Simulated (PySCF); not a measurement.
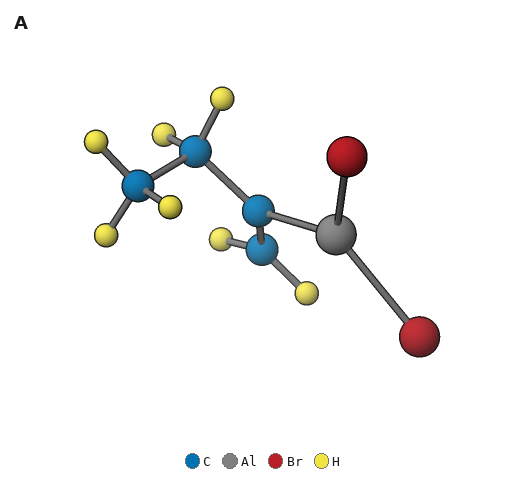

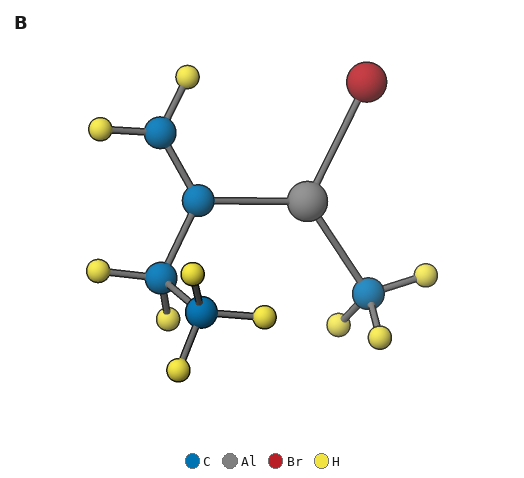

Two related species, optimised with GFN2-xTB; properties computed with PySCF 2.14.0. Both: charge 0, singlet.

**Identify both.**

A is C4H7AlBr2, B is C5H10AlBr.

Compare them. With PBE0/def2-SVPD: dipole moment (D), HOMO–LUMO gap (eV), HOMO energy (Kohn–Sham orbital) (eV), lowest vertical singlet excitation (eV), mean static polarisability (bohr³). With GFN2-xTB: mean Al–Br length (Å), mean Al–C length (Å).

```tsv
quantity	A	B
dipole moment (D)	2.21	2.43
HOMO–LUMO gap (eV)	6.31	6.32
HOMO energy (Kohn–Sham orbital) (eV)	−7.97	−7.64
lowest vertical singlet excitation (eV)	5.29	5.00
mean static polarisability (bohr³)	117.0	109.2
mean Al–Br length (Å)	2.261	2.272
mean Al–C length (Å)	1.974	1.987
```

Each is one conformer, and no frequency run is at hand to confirm it as a minimum.

The geometry is semi-empirical. Around Al, Br such bond lengths and angles can be off by a tenth of an ångström or more and by several degrees, and values that hang on the shape move with them.

Of two timed runs behind this (TDDFT PBE0/def2-SVPD; inputs of 14 to 17 atoms), the shorter took 1.8 min of wall time and the longer 2.1 min, on one thread of Intel Xeon at 2.7 GHz. The hosts were shared with other jobs, which can slow a run.
